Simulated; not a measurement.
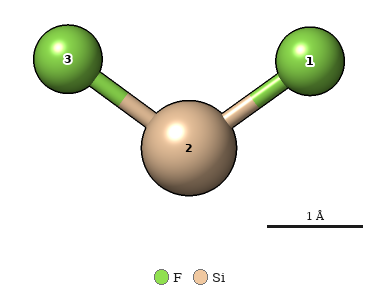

**Figure 1.** The input geometry (ball-and-stick view, seen on its broad side; atoms are numbered from 1 in the order of the input). Bond lengths as drawn: F–Si 1.58 Å.

## Run report: SiF2, geometry relaxation

System: SiF2.
Method: B3LYP/def2-SVP, RKS.

Figures and captions count atoms from 1; the log counts them from 0 in places.

## The program's output
```
The last accepted step is kept in runs//last_step.txt (removed where the run ends without a failure and the disk answers)
Functional definition: B3LYP
  name "B3LYP"
  parameter a0 = 0.2
  parameter ax = 0.72
  parameter ac = 0.81
  exchange = (1 - a0 - ax)*slater_x + ax*b88_x + a0*exact_x
  correlation = (1 - ac)*vwn_rpa_c + ac*lyp_c
447 factors; integrals over basis functions are off by at most 3.2e-4 eV
mean field evaluation 1: about -13304.1671 eV, gradient 4.3e1 eV
mean field evaluation 2: about -13298.2507 eV, gradient 7.6e1 eV
mean field evaluation 4: about -13306.9799 eV, gradient 4.2e-1 eV
mean field evaluation 8: about -13306.9809 eV, gradient 9.1e-4 eV
mean field -13306.98089542 eV, -489.0225281110 hartree, gradient 5.7e-6 eV, S^2 0.000000; 0 other end points of the search recorded, 0 dependent functions left out
the calculation of the forces begins
reference -13306.98106025 eV, -489.0225341684 hartree; 16, 16 occupied and 30, 30 virtual orbitals, 447 factors
relax step   1: F+E_penalty+E_count = -13306.98089542 eV  Δ(F+E_penalty+E_count) = +0.000e0 eV  max|allowed force component| = 2.847e0 eV/Å  Δτ_max = 0.0000 Å  (24 SCF iters, accepted)
these checks for a lower state are left out or cut short: starts, cluster_reference, orbital_swaps, neighbouring_geometries, increment
447 factors; integrals over basis functions are off by at most 3.4e-4 eV
mean field evaluation 16: about -13307.0621 eV, gradient 1.3e-2 eV
mean field -13307.06325989 eV, -489.0255549494 hartree, gradient 2.1e-5 eV, S^2 0.000000; 0 other end points of the search recorded, 0 dependent functions left out
the calculation of the forces begins
reference -13307.06342275 eV, -489.0255609344 hartree; 16, 16 occupied and 30, 30 virtual orbitals, 447 factors
relax step   2: F+E_penalty+E_count = -13307.06325989 eV  Δ(F+E_penalty+E_count) = -8.236e-2 eV  max|allowed force component| = 1.739e0 eV/Å  Δτ_max = 0.0257 Å  (22 SCF iters, accepted)
these checks for a lower state are left out or cut short: starts, cluster_reference, orbital_swaps, neighbouring_geometries, increment
447 factors; integrals over basis functions are off by at most 3.6e-4 eV
mean field -13307.11688946 eV, -489.0275257999 hartree, gradient 3.5e-5 eV, S^2 0.000000; 0 other end points of the search recorded, 0 dependent functions left out
the calculation of the forces begins
reference -13307.11704944 eV, -489.0275316791 hartree; 16, 16 occupied and 30, 30 virtual orbitals, 447 factors
relax step   3: F+E_penalty+E_count = -13307.11688946 eV  Δ(F+E_penalty+E_count) = -5.363e-2 eV  max|allowed force component| = 2.031e-1 eV/Å  Δτ_max = 0.0584 Å  (22 SCF iters, accepted)
these checks for a lower state are left out or cut short: starts, cluster_reference, orbital_swaps, neighbouring_geometries, increment
447 factors; integrals over basis functions are off by at most 3.6e-4 eV
mean field evaluation 32: about -13307.1178 eV, gradient 1.2e-5 eV
mean field -13307.11784779 eV, -489.0275610178 hartree, gradient 1.2e-5 eV, S^2 0.000000; 0 other end points of the search recorded, 0 dependent functions left out
the calculation of the forces begins
reference -13307.11800810 eV, -489.0275669091 hartree; 16, 16 occupied and 30, 30 virtual orbitals, 447 factors
relax step   4: F+E_penalty+E_count = -13307.11784779 eV  Δ(F+E_penalty+E_count) = -9.583e-4 eV  max|allowed force component| = 4.664e-3 eV/Å  Δτ_max = 0.0071 Å  (22 SCF iters, accepted)
```

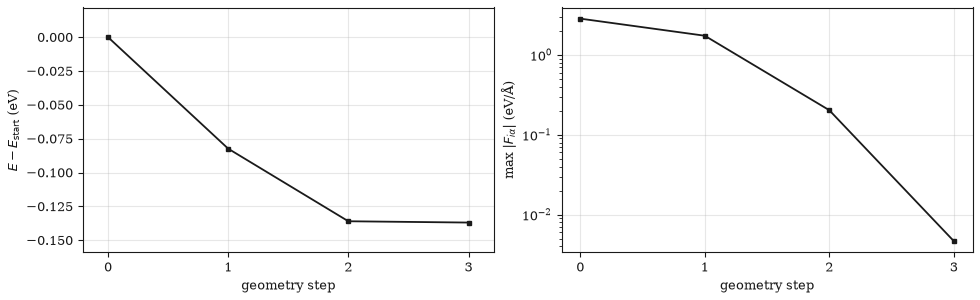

**Figure 2.** Progress of the relaxation, step by step (the first geometry is step 0 here and step 1 in the log).

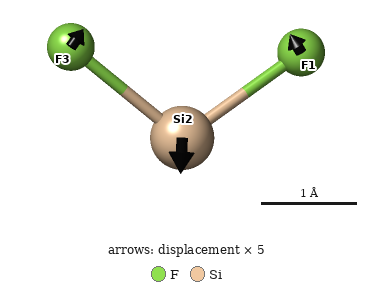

**Figure 3.** The starting structure with the displacements as black arrows, magnified 5 times (ball-and-stick view, seen at a tilt). The two geometries are laid on each other by the best rigid fit. The atom that moves furthest after the best rigid fit is Si2 (0.077 Å). Largest moves by element: Si 0.077 Å, F 0.047 Å. Distances before and after: F1–Si2 1.581 → 1.631 Å. Among the angles that change: F1–Si2–F3 107.9° → 100.3°. Over 3 geometry steps the energy falls by 0.137 eV. Largest force component: 2.8 eV/Å at the start, 0.0047 eV/Å at the end. (Atoms are counted from 1 in the order of the input.)

```
447 factors; integrals over basis functions are off by at most 3.6e-4 eV
mean field -13307.11784779 eV, -489.0275610178 hartree, gradient 1.2e-5 eV, S^2 0.000000; 1 other end points of the search recorded, 0 dependent functions left out
the calculation of the forces begins
reference -13307.11800810 eV, -489.0275669091 hartree; 16, 16 occupied and 30, 30 virtual orbitals, 447 factors
Total energy: -13307.11800810 eV, -489.0275669091 hartree
Atom 0 at     0.819926    -0.484286     1.130900 Å, force    -0.002257    -0.000755     0.000560 eV/Å
Atom 1 at    -0.358959     0.202593     0.236700 Å, force     0.004664     0.000641    -0.000148 eV/Å
Atom 2 at     0.533293     1.173944    -0.723260 Å, force    -0.002407     0.000114    -0.000412 eV/Å
Dipole moment:    -0.250629    -0.034424     0.007958 e Å
```

## Trajectory as extended XYZ (Å, eV, eV/Å), 4 frames, from step=1 to step=4
```
3
Properties=species:S:1:pos:R:3:forces:R:3 step=1 energy=-13306.98090
F     0.7849   -0.5070    1.1517    1.5555  -0.5685   0.8091
Si   -0.2828    0.2131    0.2343   -2.8468  -0.3910   0.0904
F     0.4922    1.1862   -0.7416    1.2913   0.9596  -0.8995
3
Properties=species:S:1:pos:R:3:forces:R:3 step=2 energy=-13307.06326
F     0.7971   -0.5027    1.1484    0.9379  -0.2768   0.4154
Si   -0.3082    0.2096    0.2351   -1.7387  -0.2388   0.0552
F     0.5053    1.1854   -0.7391    0.8009   0.5156  -0.4706
3
Properties=species:S:1:pos:R:3:forces:R:3 step=3 energy=-13307.11689
F     0.8229   -0.4806    1.1272   -0.1054   0.0080  -0.0213
Si   -0.3660    0.2016    0.2369    0.2031   0.0279  -0.0065
F     0.5374    1.1712   -0.7198   -0.0978  -0.0359   0.0277
3
Properties=species:S:1:pos:R:3:forces:R:3 step=4 energy=-13307.11785
F     0.8199   -0.4843    1.1309   -0.0023  -0.0008   0.0006
Si   -0.3590    0.2026    0.2367    0.0047   0.0006  -0.0001
F     0.5333    1.1739   -0.7233   -0.0024   0.0001  -0.0004
```

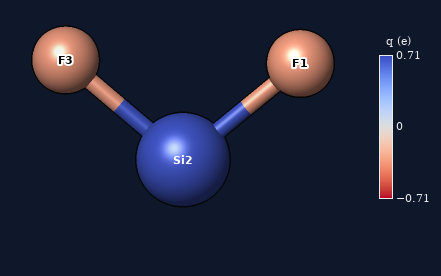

**Figure 4.** Mulliken charges, as the colour of each atom (ball-and-stick view, seen on its broad side; atoms are numbered from 1 in the order of the input). By element: F −0.34 and Si +0.67 e.

This output came from the following input.

## Input file
```yaml
crystal:
  periodic: [false, false, false]
  atoms:
    - {symbol: F, position_ang: [0.784850, -0.507040, 1.151700]}
    - {symbol: Si, position_ang: [-0.282750, 0.213060, 0.234280]}
    - {symbol: F, position_ang: [0.492160, 1.186230, -0.741640]}
basis:
  gaussian:
    orbitals: def2-SVP
relax: {}
total_charge: 0
hamiltonian:
  xc: {name: B3LYP}
```

Launched with:
```bash
dft run job.yaml --threads 1 --pin off --max-ram 3480MiB --events-out events.jsonl --progress --plain --runs-dir runs
```

## Summary

| quantity | value |
| --- | --- |
| outcome | converged |
| total energy | −489.027567 hartree |
| basis functions | 46 |
| largest force | 0.005 eV/Å |
| SCF solution under orbital rotations | stable |
| dipole moment | 1.22 D |
| hardware | 1 thread of Arm Neoverse V1, 24 GiB of memory available, shared host |
| wall time | 3.9 s |
| peak memory | 0.089 GiB |
